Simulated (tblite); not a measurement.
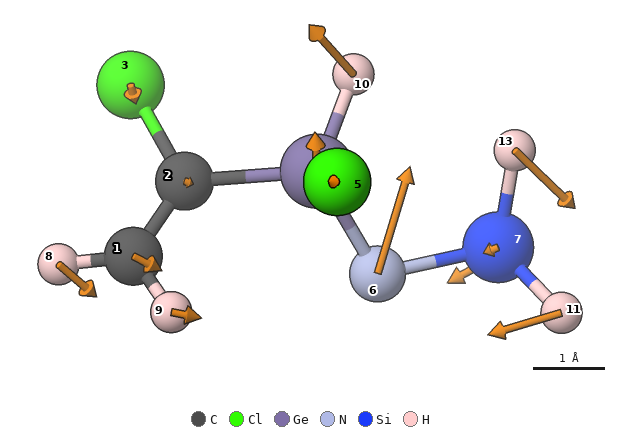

This is a relaxation of C2H6Cl2GeNSi (multiplicity 2). The starting structure is drawn; orange arrows show the displacements, at their true length. The two geometries are superimposed by the best rigid fit.

Style: ball-and-stick. Shown at a tilt.

Theory: GFN2-xTB geometry optimisation, gas phase in tblite 0.8.0. 

Describe the change and its energy.

Answer. Over 92 geometry steps the energy falls by 13.2 kcal/mol. The largest move after the best rigid fit is that of the N atom, 1.60 Å. By element the largest moves are N 1.60 Å, H 1.38 Å, Ge 0.66 Å, C 0.50 Å, Cl 0.36 Å, Si 0.25 Å. Near-neighbour distances that change, for instance: Ge–N 1.850 → 1.754 Å, N–Si 1.787 → 1.692 Å, C–Ge 1.915 → 2.006 Å, Cl–Ge 2.187 → 2.117 Å. Bond angles that change, for instance: Ge–N–Si 111.5° → 148.1°, N–Ge–H 114.0° → 108.6°, Cl–C–Ge 117.3° → 112.0°. Among other motions, groups turn about N–Si by about 145°, Ge–N by about 140°, C–Ge by about 20°.

The GFN2-xTB geometry optimisation behind this (13 atoms in its input) took 0.97 s on one thread of Arm Neoverse V1, with a peak memory of 0.18 GiB. The host was shared with other jobs.
